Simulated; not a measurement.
**C₂H₇Al₂ (charge +1): density, localisation and related maps**

The calculation's input:

```
crystal:
  periodic: [false, false, false]
  atoms:
    - symbol: C
      position_ang: [1.994828, -1.500173, 2.902870]
    - symbol: C
      position_ang: [-1.277170, -0.758344, 1.147088]
    - symbol: Al
      position_ang: [0.547037, -1.082870, 1.721834]
    - symbol: Al
      position_ang: [-0.561347, -0.446807, -0.627632]
    - symbol: H
      position_ang: [2.532725, -2.392242, 2.553472]
    - symbol: H
      position_ang: [1.636055, -1.686969, 3.922809]
    - symbol: H
      position_ang: [2.717979, -0.673505, 2.933500]
    - symbol: H
      position_ang: [1.070976, -0.760868, -0.002964]
    - symbol: H
      position_ang: [-1.789077, 0.097236, 1.620188]
    - symbol: H
      position_ang: [-1.975869, -1.606610, 1.246976]
    - symbol: H
      position_ang: [-0.637653, -0.105190, -2.148505]
basis:
  gaussian: {orbitals: def2-TZVPD}
total_charge: 1
hamiltonian: {xc: pbe0}
output: {forces: true, orbitals: {seedname: orbitals}}
```

Launched as:

```sh
dft run input.yaml --threads 2 --pin off --max-ram 4350MiB --events-out events.jsonl --progress --plain --runs-dir runs
```

Geometry: PBE0-D3(BJ)/pcseg-1.

The calculation used an electronic-structure code, isolated molecule in a Gaussian basis; Kohn-Sham density functional theory, functional PBE0.

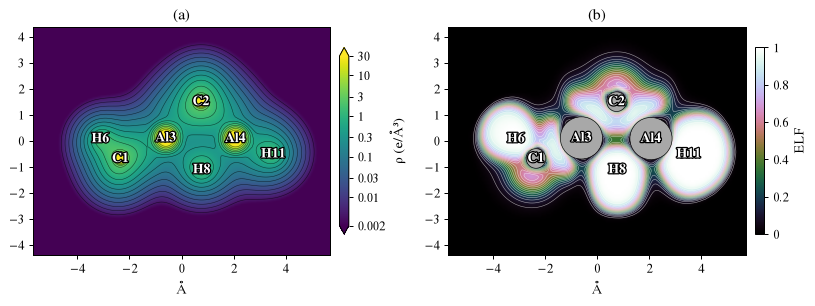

Figure 1. (a) electron density; (b) electron localisation function on the plane of atoms C1, Al3 and H8. Grey discs cover the atomic cores in the ELF map.

### Read the bonding off the picture.

The plane passes through C, Al and H nuclei.
C–Al (1.91 Å): ρ at the midpoint is about 0.76 e/Å³; the ELF peaks at about 0.95 between the atoms (a shared but strongly polarised pair).
C–H (1.10 Å): ρ at the midpoint is about 1.9 e/Å³; the ELF climbs to about 1 towards the hydrogen, as it does in any bond to H: an ordinary covalent bond to hydrogen.
Al–H (1.56 Å): ρ at the midpoint is about 0.6 e/Å³; the ELF climbs to about 1 towards the hydrogen.

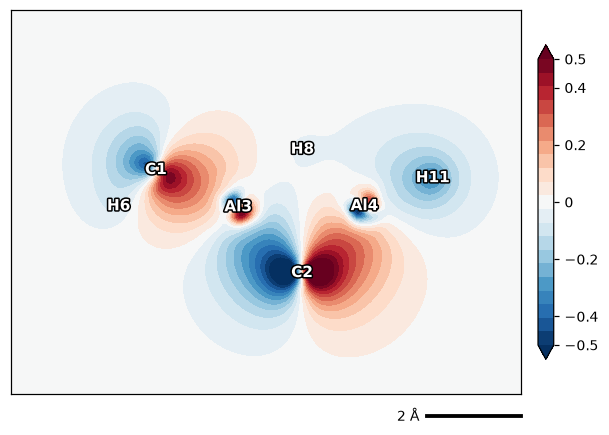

Figure 2. The HOMO on the plane of atoms C2, Al4 and H11 (values in Å⁻³ᐟ²; the overall sign is arbitrary).

### Describe this orbital and give its energy.

It lies mainly on C2 (about 40 %), Al3 (about 15 %), Al4 (about 15 %) and C1 (about 15 %). Its energy is −12.46 eV.

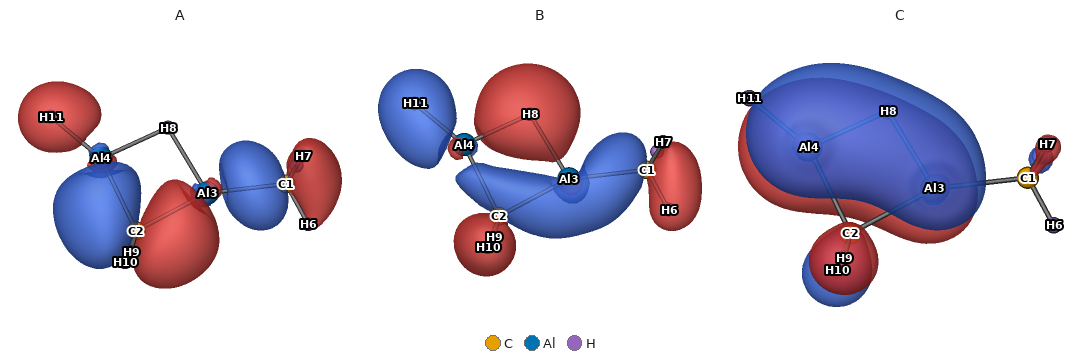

Figure 3. Three frontier orbitals at ±0.08 Å⁻³ᐟ² (blue and red are the two phases), in no order.

### Order the three orbitals by energy and name them.

B is the HOMO−1 (−13.59 eV). By Hirshfeld shares it lies mainly on H8 (about 25 %), Al3 (about 15 %), Al4 (about 15 %), C2 (about 15 %), C1 (about 10 %) and H11 (about 10 %). A is the HOMO (−12.46 eV). Its weight (Hirshfeld) is mainly on C2 (about 40 %), Al3 (about 15 %), Al4 (about 15 %) and C1 (about 15 %). C is the LUMO (−6.96 eV). It lies mainly on Al4 (about 45 %), Al3 (about 30 %) and C2 (about 5 %).

### What is the HOMO–LUMO gap?

5.50 eV between the orbital energies.

Cost: the run behind this (11 atoms in its input) took 5.7 s of wall time on 2 threads of Arm Neoverse V2. The host was shared with other jobs. The program was a development build.
